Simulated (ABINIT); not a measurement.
# A GW run on AlGaP2 (zincblende [001] superlattice) (P-4m2) in ABINIT, with inputs changed, part 2 of 2

Aim: change inputs of a GW run on AlGaP2 (zincblende [001] superlattice) (P-4m2) and see what moves.

ABINIT 10.8.3; LDA and many-body steps on it, plane waves. Known limits of the many-body steps: not at the basis limit; no spin-orbit coupling; coarse k mesh.

So far. Step 2 (Screening, 4×4×1 mesh, 132 bands, screening to 108.8 eV): Local fields lower ε∞ by 11 %. On a Γ-centred mesh this coarse the value itself is usually too large, while a short band sum pulls it down. Step 3 (Base): The gap on the mesh goes from 1.37 eV to 2.08 eV, a correction of +0.71 eV.

The structure was built from a prototype and need not be the compound's stable phase.

### 6. No symmetry in the self-energy

Level of this step: G0W0 on LDA, plane waves, norm-conserving pseudopotentials (ABINIT).

Input file run.abi:

```
acell 3*1.0 Angstrom
rprim 
  3.830688026616 0.000000000000 0.000000000000
  0.000000000000 3.830688026616 0.000000000000
  0.000000000000 0.000000000000 10.811721954757
ntypat 3
znucl 31 15 13
natom 8
typat 1 2 1 2 3 2 3 2
xred 
  -0.000000000000 0.000000000000 0.063441387724
  0.500000000000 0.000000000000 0.187500000000
  0.500000000000 0.500000000000 0.311558612276
  -0.000000000000 0.500000000000 0.436103697688
  -0.000000000000 0.000000000000 0.561612115220
  0.500000000000 0.000000000000 0.687500000000
  0.500000000000 0.500000000000 0.813387884780
  -0.000000000000 0.500000000000 0.938896302312
pp_dirpath "pseudos"
pseudos "Ga.upf, P.upf, Al.upf"
ecut 45
ngkpt 4 4 1
nshiftk 1
shiftk 0 0 0
kptopt 1
chksymbreak 0
istwfk *1
occopt 1
irdwfk 1
optdriver 4
nband 132
gwcalctyp 0
ecutsigx 45
symsigma 0
nkptgw 2
kptgw 
  0.0000000000 0.0000000000 0.0000000000
  0.5000000000 0.5000000000 0.0000000000
bdgw 
  33 36
  33 36
ecuteps 4
irdscr 1
ppmodel 1
indata_prefix "in"
outdata_prefix "out"
tmpdata_prefix "tmp"
```

Launch:

```
OMP_NUM_THREADS=1 mpirun -n 4 abinit run.abi > log
```

The program printed:

```text
.Version 10.8.3 of ABINIT. v10.8.2 released Aug 2026.

 Symmetries : space group P-4 m 2 (#115); Bravais tP (primitive tetrag.)
[... echo of the input left out ...]
== DATASET  1 ==================================================================
-   mpi_nproc: 4, omp_nthreads: 1 (-1 if OMP is not activated)

--- !DatasetInfo
iteration_state: {dtset: 1, }
dimensions: {natom: 8, nkpt: 6, mband: 132, nsppol: 1, nspinor: 1, nspden: 1, mpw: 15521, }
cutoff_energies: {ecut:  45.0, pawecutdg:  -1.0, }
[...]
Band     E0 <VxcDFT>   SigX SigC(E0)      Z dSigC/dE  Sig(E)    E-E0       E
[...]
35   6.199  -9.232  -5.271  -3.350   0.802  -0.247  -8.742   0.490   6.689
       36   6.246  -9.319  -5.351  -3.358   0.802  -0.247  -8.830   0.489   6.735

== END DATASET(S) ==============================================================
================================================================================

 -outvars: echo values of variables after computation  --------
           etotal      0.0000000000E+00
            nband         132
             nkpt           6
          spgroup         115
 [... the other variables as echoed above ...]

 Calculation completed.
```

Elapsed: 42 s, on 4 MPI ranks of Intel Xeon Platinum 8488C (Sapphire Rapids), shared host; peak memory 2.2 GiB.

This step gave:

| Quantity | Value |
| --- | --- |
| G0W0 gap on the points computed | 2.08 eV |
| starting gap on the mesh | 1.370 eV |
| k of the valence top | 0, 0, 0 |
| k of the conduction bottom | 0.5, 0.5, 0 |
| least direct G0W0 gap on the computed points | 2.093 eV |

Against G0W0 in ABINIT (4×4×1 mesh, 132 bands, screening to 108.8 eV, Godby-Needs plasmon pole), the gap moves by +0.000 eV.

### 7. Fewer bands in the self-energy

Edit run.abi of step 6 so:

```diff
@@ -30,6 +30,6 @@
 optdriver 4
-nband 132
+nband 44
 gwcalctyp 0
 ecutsigx 45
-symsigma 0
+symsigma 1
 nkptgw 2
```

The program printed:

```text
.Version 10.8.3 of ABINIT. v10.8.2 released Aug 2026.

 Symmetries : space group P-4 m 2 (#115); Bravais tP (primitive tetrag.)
[... echo of the input left out ...]
== DATASET  1 ==================================================================
-   mpi_nproc: 4, omp_nthreads: 1 (-1 if OMP is not activated)

--- !DatasetInfo
iteration_state: {dtset: 1, }
dimensions: {natom: 8, nkpt: 6, mband: 44, nsppol: 1, nspinor: 1, nspden: 1, mpw: 15521, }
cutoff_energies: {ecut:  45.0, pawecutdg:  -1.0, }
electrons: {nelect:   6.80000000E+01, charge:   0.00000000E+00, occopt:   1.00000000E+00, tsmear:   1.00000000E-02, }

 SIGMA: Calculation of the GW corrections

 Based on a program developped by R.W. Godby, V. Olevano, G. Onida, and L. Reining.
 Incorporated in ABINIT by V. Olevano, G.-M. Rignanese, and M. Torrent.
.Using double precision arithmetic ; gwpc =  8

[... cell and pseudopotentials left out ...]
--------------------------------------------------------------------------------

 ==== K-mesh for the wavefunctions ====
 Number of points in the irreducible wedge :     6
[... list of points left out ...]
 Together with  8 symmetry operations and time-reversal symmetry
 yields    16 points in the full Brillouin Zone.

 ==== Q-mesh for screening function ====
 Number of points in the irreducible wedge :     6
[... list of points left out ...]
 Together with  8 symmetry operations and time-reversal symmetry
 yields    16 points in the full Brillouin Zone.

 vcoul_init : cutoff-mode = AUXILIARY_FUNCTION
 q-points for optical limit:   1
     1)      0.000010    0.000020    0.000030
 setmesh: FFT mesh size selected  =    48x   48x  128
          total number of points  =       294912

 Number of electrons calculated from density =   68.0000; Expected =   68.0000
[...]
number of omega for Sigma on real axis              0
 max omega for Sigma on real axis  [eV]           0.00
 zcut for avoiding poles [eV]                     0.10

 EPSILON^-1 parameters (SCR file):
 dimension of the eps^-1 matrix on file            423
 dimension of the eps^-1 matrix used               423
 number of plane-waves for wavefunctions         15521
 number of bands                                   132
 number of q-points in IBZ                           6
 number of frequencies                               2
 number of real frequencies                          1
 number of imag frequencies                          1

 matrix elements of self-energy operator (all in [eV])

 Perturbative Calculation

--- !SelfEnergy_ee
iteration_state: {dtset: 1, }
kpoint     : [   0.000,    0.000,    0.000, ]
spin       : 1
KS_gap     :    1.387
QP_gap     :    1.933
Delta_QP_KS:    0.545
data: !SigmaeeData |
     Band     E0 <VxcDFT>   SigX SigC(E0)      Z dSigC/dE  Sig(E)    E-E0       E
       33   4.829 -12.652 -14.729   3.693   0.813  -0.230 -11.339   1.313   6.142
       34   4.829 -12.652 -14.729   3.693   0.813  -0.230 -11.339   1.313   6.142
       35   6.216  -9.224  -5.205  -1.800   0.837  -0.194  -7.366   1.858   8.074
[...]
--- !SelfEnergy_ee
iteration_state: {dtset: 1, }
kpoint     : [   0.500,    0.500,    0.000, ]
spin       : 1
KS_gap     :    3.850
QP_gap     :    4.942
Delta_QP_KS:    1.093
data: !SigmaeeData |
     Band     E0 <VxcDFT>   SigX SigC(E0)      Z dSigC/dE  Sig(E)    E-E0       E
[...]
35   6.199  -9.232  -5.271  -1.716   0.838  -0.193  -7.350   1.883   8.081
       36   6.246  -9.319  -5.351  -1.694   0.840  -0.191  -7.410   1.909   8.156

== END DATASET(S) ==============================================================
================================================================================

 -outvars: echo values of variables after computation  --------
           etotal      0.0000000000E+00
            nband          44
             nkpt           6
          spgroup         115
 [... the other variables as echoed above ...]

 Calculation completed.
```

Wall time 11 s (4 MPI ranks); peak memory 2 GiB; 44 s of CPU time.

This step gave:

```
G0W0 gap on the points computed              : 1.932 eV
starting gap on the mesh                     : 1.370 eV
k of the valence top                         : 0, 0, 0
k of the conduction bottom                   : 0, 0, 0
Z at the valence top                         : 0.813
Z at the conduction bottom                   : 0.837
least direct G0W0 gap on the computed points : 1.932 eV
```

### 8. Exchange cutoff of one hartree

Edit run.abi of step 7 so:

```diff
@@ -30,5 +30,5 @@
 optdriver 4
-nband 44
+nband 132
 gwcalctyp 0
-ecutsigx 45
+ecutsigx 1
 symsigma 1
```

The program printed:

```text
.Version 10.8.3 of ABINIT. v10.8.2 released Aug 2026.

 Symmetries : space group P-4 m 2 (#115); Bravais tP (primitive tetrag.)
[... echo of the input left out ...]
== DATASET  1 ==================================================================
-   mpi_nproc: 4, omp_nthreads: 1 (-1 if OMP is not activated)

--- !DatasetInfo
iteration_state: {dtset: 1, }
dimensions: {natom: 8, nkpt: 6, mband: 132, nsppol: 1, nspinor: 1, nspden: 1, mpw: 15521, }
cutoff_energies: {ecut:  45.0, pawecutdg:  -1.0, }
electrons: {nelect:   6.80000000E+01, charge:   0.00000000E+00, occopt:   1.00000000E+00, tsmear:   1.00000000E-02, }

 SIGMA: Calculation of the GW corrections

 Based on a program developped by R.W. Godby, V. Olevano, G. Onida, and L. Reining.
 Incorporated in ABINIT by V. Olevano, G.-M. Rignanese, and M. Torrent.
.Using double precision arithmetic ; gwpc =  8

[... cell and pseudopotentials left out ...]
--------------------------------------------------------------------------------

 ==== K-mesh for the wavefunctions ====
 Number of points in the irreducible wedge :     6
[... list of points left out ...]
 Together with  8 symmetry operations and time-reversal symmetry
 yields    16 points in the full Brillouin Zone.

 ==== Q-mesh for screening function ====
 Number of points in the irreducible wedge :     6
[... list of points left out ...]
 Together with  8 symmetry operations and time-reversal symmetry
 yields    16 points in the full Brillouin Zone.

 vcoul_init : cutoff-mode = AUXILIARY_FUNCTION
 q-points for optical limit:   1
     1)      0.000010    0.000020    0.000030
 setmesh: FFT mesh size selected  =    32x   32x   80
          total number of points  =        81920

 Number of electrons calculated from density =   68.0000; Expected =   68.0000
[...]
number of omega for Sigma on real axis              0
 max omega for Sigma on real axis  [eV]           0.00
 zcut for avoiding poles [eV]                     0.10

 EPSILON^-1 parameters (SCR file):
 dimension of the eps^-1 matrix on file            423
 dimension of the eps^-1 matrix used                57
 number of plane-waves for wavefunctions         15521
 number of bands                                   132
 number of q-points in IBZ                           6
 number of frequencies                               2
 number of real frequencies                          1
 number of imag frequencies                          1

 matrix elements of self-energy operator (all in [eV])

 Perturbative Calculation

--- !SelfEnergy_ee
iteration_state: {dtset: 1, }
kpoint     : [   0.000,    0.000,    0.000, ]
spin       : 1
KS_gap     :    1.387
QP_gap     :    0.879
Delta_QP_KS:   -0.509
data: !SigmaeeData |
     Band     E0 <VxcDFT>   SigX SigC(E0)      Z dSigC/dE  Sig(E)    E-E0       E
       33   4.829 -12.652 -12.410   2.089   0.794  -0.260 -10.802   1.850   6.679
       34   4.829 -12.652 -12.410   2.089   0.794  -0.260 -10.802   1.850   6.679
       35   6.216  -9.224  -4.129  -3.430   0.806  -0.241  -7.882   1.341   7.558
[...]
--- !SelfEnergy_ee
iteration_state: {dtset: 1, }
kpoint     : [   0.500,    0.500,    0.000, ]
spin       : 1
KS_gap     :    3.850
QP_gap     :    4.215
Delta_QP_KS:    0.366
data: !SigmaeeData |
     Band     E0 <VxcDFT>   SigX SigC(E0)      Z dSigC/dE  Sig(E)    E-E0       E
[...]
35   6.199  -9.232  -4.181  -3.388   0.807  -0.240  -7.892   1.341   7.540
       36   6.246  -9.319  -4.174  -3.401   0.807  -0.240  -7.912   1.407   7.653

== END DATASET(S) ==============================================================
================================================================================

 -outvars: echo values of variables after computation  --------
           etotal      0.0000000000E+00
            nband         132
             nkpt           6
          spgroup         115
 [... the other variables as echoed above ...]

 Calculation completed.
```

Wall time 7.9 s (4 MPI ranks); peak memory 1.4 GiB.

The run ended normally, though the input holds a fault or crude settings.

The fault put into this input: exchange cutoff of one hartree. It printed a gap of 0.86 eV, an artefact of the input.

### 9. A keyword of another program

Edit run.abi of step 8 so:

```diff
@@ -32,3 +32,3 @@
 gwcalctyp 0
-ecutsigx 1
+ecutsigx 45
 symsigma 1
@@ -44,2 +44,3 @@
 ppmodel 1
+ecut_chi 100
 indata_prefix "in"
```

The program printed:

```text
.Version 10.8.3 of ABINIT. v10.8.2 released Aug 2026.

 Symmetries : space group P-4 m 2 (#115); Bravais tP (primitive tetrag.)
================================================================================
 Values of the parameters that define the memory need of the present run
     intxc =       0    ionmov =       0      iscf =       7    lmnmax =       6
     lnmax =       6     mgfft =     125  mpssoang =       3    mqgrid =    6170
     natom =       8  nloc_mem =       1    nspden =       1   nspinor =       1
    nsppol =       1      nsym =       8    n1xccc =    2501    ntypat =       3
    occopt =       1   xclevel =       1
-    mband =         132        mffmem =           1         mkmem =           2
       mpw =       15521          nfft =      253125          nkpt =           6
================================================================================
  Rough estimation (10% accuracy) of disk space for files :
================================================================================

--------------------------------------------------------------------------------
------------- Echo of variables that govern the present computation ------------
--------------------------------------------------------------------------------
 -outvars: echo values of preprocessed input variables --------
            acell      1.8897261259E+00  1.8897261259E+00  1.8897261259E+00 Bohr

             bdgw          33      36      33      36
      chksymbreak           0
             ecut      4.50000000E+01 Hartree
          ecuteps      4.00000000E+00 Hartree
         ecutsigx      4.50000000E+01 Hartree
          ecutwfn      4.50000000E+01 Hartree
-          fftalg         312
           irdscr           1
           irdwfk           1

[...]
npweps         423
          npwsigx       15521
           npwwfn       15521
             nsym           8
           ntypat           3
              occ      2.000000  2.000000  2.000000  2.000000  2.000000  2.000000
                       2.000000  2.000000  2.000000  2.000000  2.000000  2.000000
                       2.000000  2.000000  2.000000  2.000000  2.000000  2.000000
                       2.000000  2.000000  2.000000  2.000000  2.000000  2.000000
[...]
[... 11 further rows ...]
                       0.000000  0.000000  0.000000  0.000000  0.000000  0.000000
                       0.000000  0.000000  0.000000  0.000000  0.000000  0.000000
        optdriver           4
            rprim      3.8306880266E+00  0.0000000000E+00  0.0000000000E+00
[...]
spgroup         115

             xred      0.0000000000E+00  0.0000000000E+00  6.3441387724E-02
[...]
5.0000000000E-01  5.0000000000E-01  8.1338788478E-01
                       0.0000000000E+00  5.0000000000E-01  9.3889630231E-01
            znucl       31.00000   15.00000   13.00000

================================================================================

 chkinp: Checking input parameters for consistency.

--- !ERROR
message: |
    Found token: `ECUT_CHI` in the input file.
    This name is not one of the registered input variable names (see
    Action: check your input file. Perhaps you mistyped the input variable,
    or specified "img", although this was not permitted for this input variable.

--- !ERROR
message: |
    Found token: `ECUT_CHI` in the input file.
    This name is not one of the registered input variable names (see
    Action: check your input file. Perhaps you mistyped the input variable,
    or specified "img", although this was not permitted for this input variable.

--- from the log ---
Found token: `ECUT_CHI` in the input file.
    This name is not one of the registered input variable names (see
    Action: check your input file. Perhaps you mistyped the input variable,
    or specified "img", although this was not permitted for this input variable.
```

It took 0.91 s on 4 MPI ranks; peak memory 0.06 GiB.

The run stopped with an error after 0.91 s.

The program's words: Found token: `ECUT_CHI` in the input file. This name is not one of the registered input variable names (see Action: check your input file. Perhaps you mistyped the input variable, or specified "img", although this was not permitted for this input variable.

The fault put into this input: a keyword of another program.

### 10. The runs together

Times are wall times on 4 MPI ranks of Intel Xeon Platinum 8488C (Sapphire Rapids), shared host, good to a factor of about two. A run's time includes the screening step that it read.

```csv
run,mesh,bands,screening cutoff (eV),DFT gap (eV),gap on the mesh (eV),direct (eV),ε∞ used,time
base,4×4×1,132,108.8,1.370,2.080,2.093,11.74,3.1 min
exchange cutoff,4×4×1,132,108.8,1.370,2.035,2.052,11.74,3.1 min
scissors in G,4×4×1,132,108.8,1.370,2.133,2.146,11.74,3.1 min
no symmetry in the self-energy,4×4×1,132,108.8,1.370,2.080,2.093,11.74,3.5 min
fewer bands in the self-energy,4×4×1,44,108.8,1.370,1.932,1.932,11.74,2.9 min
```

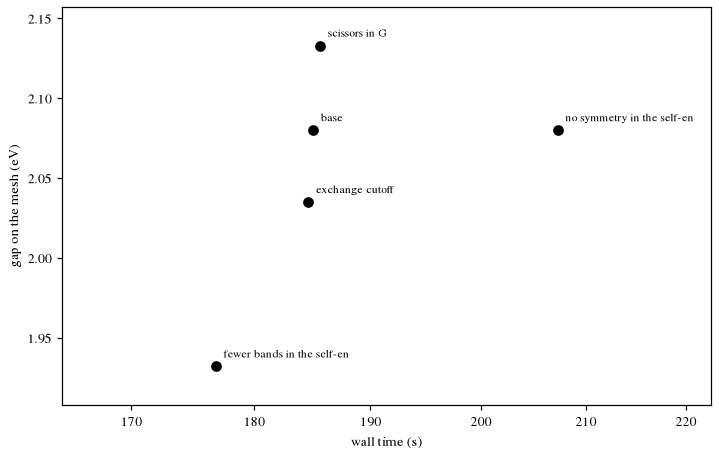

Result against wall time.

### 11. Summary of results

- base: 2.080 eV
- exchange cutoff: 2.035 eV
- scissors in G: 2.133 eV
- no symmetry in the self-energy: 2.080 eV
- fewer bands in the self-energy: 1.932 eV
- known limits: not at the basis limit; no spin-orbit coupling; coarse k mesh

Exchange cutoff: −0.045 eV against base (keys changed: ecutsigx). Scissors in G: +0.053 eV against base (keys changed: mbpt_sciss). No symmetry in the self-energy: no change against base (keys changed: symsigma). Fewer bands in the self-energy: −0.148 eV against base (keys changed: nband). Bands and cutoff are finite, so the gap is not at the basis limit. The miss can reach some tenths of an eV and take either sign; the mesh is an error of its own. In the G0W0 runs levels were corrected at 2 k points alone, so a gap called «on the mesh» is the least over those, and an edge elsewhere would be missed. The 4×4×1 mesh is coarse for this cell, which bears on the long-range parts of exchange and screening. The many-body steps are scalar-relativistic: spin-orbit coupling is not in them.

[Paths, hosts, dates, memory and timing lines, banners, echoed tables and standing remarks are left out of the program output.]

[Logs are printed without paths, hosts, clocks, repeated set-up lines and the standing remarks that a program may print on its own settings, such as how far it seeks lower states.]

[Runs of the session that timed out or met a known fault of the program may be left out.]

[Hosts, paths, dates, database ids (printed as entryN), source tags and the programs' standing remarks are cut or masked in the printed files.]

[G0W0 gaps are taken among the corrected bands and points alone; a level outside them can change the order at an edge.]

[Where the unnamed code stands beside ABINIT at settings called matched, ABINIT's density can come from a denser mesh and the files from another edition; pairs whose starting gaps differed by over 0.03 eV were left out, so agreement reads better than it is.]
